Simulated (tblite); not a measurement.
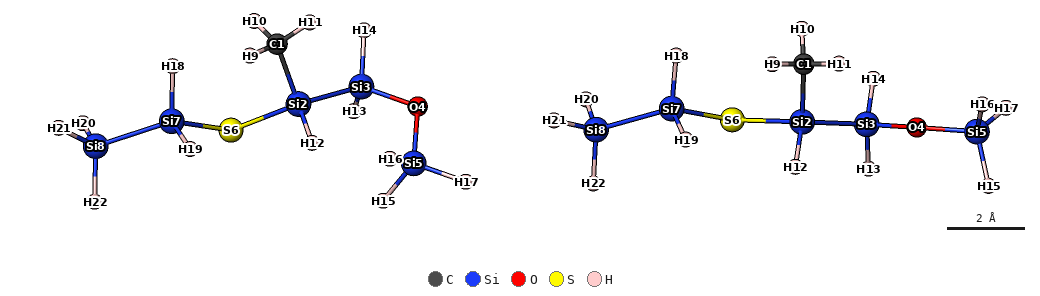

Two geometries of CH₁₄OSSi₅, drawn at one scale. One is the start of a relaxation, the other its converged end. The picture is a ball-and-stick view, seen face on.

All numbers below come from tblite, GFN2-xTB geometry optimisation, gas phase. 

### Which of the two is the end point?

The right one is the relaxed one. The energy falls by 105.3 kJ/mol in 292 geometry steps. The largest move after the best rigid fit is that of H17, 2.49 Å. By element the largest moves are H 2.49 Å, Si 1.42 Å, O 0.84 Å, C 0.74 Å, S 0.57 Å. Some distances before and after: Si2–Si5 3.404 → 4.601 Å, Si3–Si5 2.864 → 3.175 Å, Si2–Si3 2.203 → 2.298 Å, Si7–Si8 2.212 → 2.306 Å. Among the angles between lasting bonds that change: Si3–O4–Si5 113.9° → 156.1°, Si2–Si3–H14 106.9° → 116.6°, O4–Si5–H16 112.8° → 103.9°. Among other motions, groups turn about Si3–O4 by about 140°, O4–Si5 by about 135°, Si2–Si3 by about 45°.

The GFN2-xTB geometry optimisation behind this (22 atoms in its input) took 3.7 s of wall time on one thread of Arm Neoverse V2, with a peak memory of 0.18 GiB. The host was shared with other jobs, which can slow a run.
